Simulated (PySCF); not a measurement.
## Run report: C4H9Cl, NMR shielding calculation

The run: NMR shielding calculation of C4H9Cl. Method and program: GIAO X3LYP/aug-cc-pVDZ NMR shielding, non-relativistic, gas phase (PySCF 2.14.0).

The geometry comes from this level: GFN2-xTB. Figures and captions count atoms from 1; the log counts them from 0 in places.

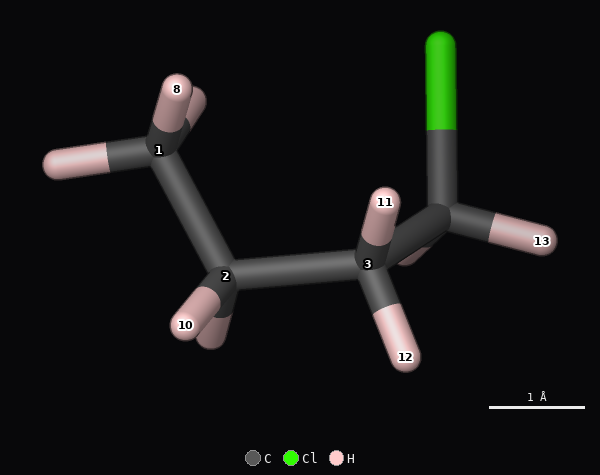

The structure as given in the input (stick view, seen at a tilt; atoms are numbered from 1 in the order of the input). Bond lengths as drawn: C–C 1.52 to 1.53 Å, C–Cl 1.79 Å and C–H 1.09 Å.

Input file:
```
{"job": {"xc": "X3LYP", "basis": "aug-cc-pVDZ", "kind": "nmr", "pop": false}, "charge": 0, "multiplicity": 1}
C      1.491055     0.365981     0.595926
C      0.801607    -0.204214    -0.637223
C     -0.674004     0.182920    -0.753345
C     -1.572708    -0.438718     0.307201
Cl    -1.567019     0.485310     1.837081
H      1.069332    -0.046520     1.507525
H      2.552434     0.128810     0.573705
H      1.381354     1.447592     0.626620
H      0.885317    -1.293738    -0.631713
H      1.315705     0.159943    -1.529995
H     -0.773438     1.269431    -0.720488
H     -1.042051    -0.154981    -1.726018
H     -2.611453    -0.449410    -0.023102
H     -1.256809    -1.452880     0.551660
```

The first line tells a small driver script what to run in PySCF; the rest is the geometry in Å.

Run on 1 CPU thread, shared host.

Run as:
```bash
OMP_NUM_THREADS=1 python <driver script> task.json out
```

Log:
```
coarse grid: 11552 points
cycle   1  E = -617.8856112407  dE =  2.923e-01  |g| = 3.872e-01  |ddm| = 9.515e+00
cycle   2  E = -617.8733982197  dE =  1.221e-02  |g| = 4.512e-01  |ddm| = 2.051e+00
cycle   3  E = -617.9284535873  dE = -5.506e-02  |g| = 3.883e-02  |ddm| = 1.040e+00
cycle   4  E = -617.9288117669  dE = -3.582e-04  |g| = 1.256e-02  |ddm| = 1.183e-01
cycle   5  E = -617.9288506578  dE = -3.889e-05  |g| = 3.610e-03  |ddm| = 3.451e-02
cycle   6  E = -617.9288537729  dE = -3.115e-06  |g| = 7.137e-04  |ddm| = 9.738e-03
final grid: 104928 points
cycle   7  E = -617.9467726572  dE = -2.901e-05  |g| = 5.975e-03  |ddm| = 1.836e-01
cycle   8  E = -617.9467657405  dE =  6.917e-06  |g| = 7.828e-03  |ddm| = 3.512e-02
cycle   9  E = -617.9467819351  dE = -1.619e-05  |g| = 5.576e-04  |ddm| = 1.769e-02
cycle  10  E = -617.9467820151  dE = -8.005e-08  |g| = 1.701e-04  |ddm| = 1.269e-03
cycle  11  E = -617.9467820221  dE = -7.002e-09  |g| = 4.244e-05  |ddm| = 4.319e-04
cycle  12  E = -617.9467820226  dE = -4.485e-10  |g| = 9.614e-06  |ddm| = 1.135e-04
```

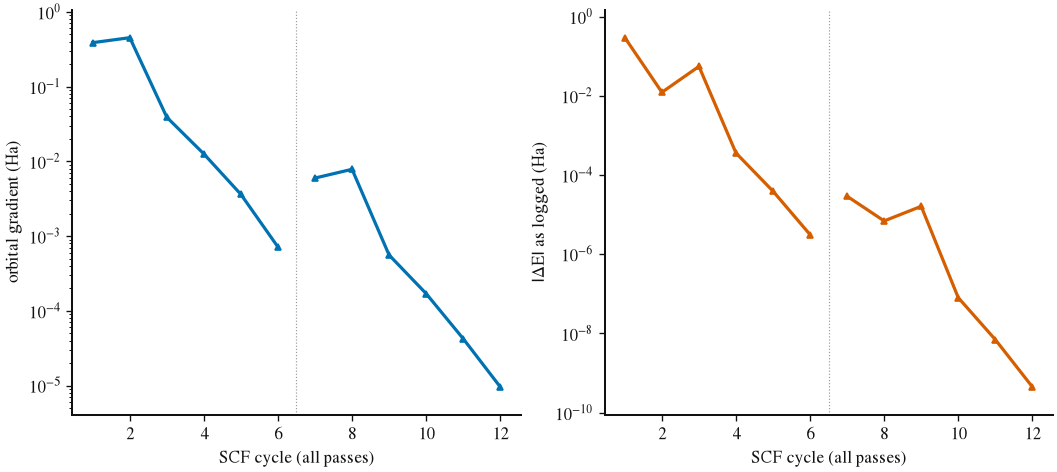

Convergence of the self-consistent field: orbital gradient and size of the energy change against the SCF cycle. The dotted line marks the change from a coarse to the final integration grid. The first 6 cycles use a coarse grid, the final grid takes over at cycle 7, and the field converges after 12 cycles in all.

```
converged SCF energy = -617.9467820226

GIAO shielding tensors (ppm)
atom      isotropic    diamagn.    paramagn.     s11        s22        s33       span
  0 C      176.656     186.936     -10.280    166.981    177.205    185.780     18.799
  1 C      162.858     190.213     -27.354    154.816    159.656    174.104     19.288
  2 C      155.151     189.568     -34.417    144.693    157.253    163.506     18.813
  3 C      141.866     215.484     -73.619    114.319    145.081    166.196     51.877
  4 Cl     838.918    1140.246    -301.328    663.583    796.150   1057.022    393.439
  5 H       29.989      23.596       6.392     24.929     31.108     33.928      8.998
  6 H       30.712      26.648       4.064     26.406     28.192     37.538     11.132
  7 H       30.958      22.838       8.120     27.626     29.534     35.712      8.086
  8 H       30.386      24.093       6.293     26.695     28.984     35.478      8.782
  9 H       29.992      24.401       5.592     24.997     28.835     36.145     11.147
 10 H       30.117      24.453       5.665     26.858     29.673     33.821      6.964
 11 H       29.683      25.133       4.550     24.480     28.974     35.595     11.115
 12 H       27.824      29.526      -1.702     21.370     28.032     34.070     12.700
 13 H       28.351      29.243      -0.892     23.832     27.710     33.510      9.678
```

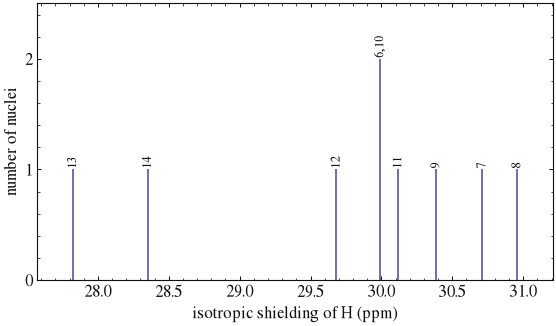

Isotropic shieldings of the hydrogen nuclei in this fixed geometry, labelled by atom number; shielding grows to the right, so chemical shift grows to the left. The least shielded is H13 (27.8 ppm), the most shielded H8 (31.0 ppm).

Summary:

- outcome: converged
- total energy: −617.946782 hartree
- HOMO: −7.91 eV
- LUMO: −0.34 eV
- dipole moment: 2.08 D
- isotropic shielding, C: 141.9 to 176.7 ppm
- isotropic shielding, Cl: 838.9 ppm
- isotropic shielding, H: 27.8 to 31.0 ppm
- wall time: 35 s
- peak memory: 0.91 GiB

Hardware used: one thread of Arm Neoverse N1. The machine was shared with other jobs.
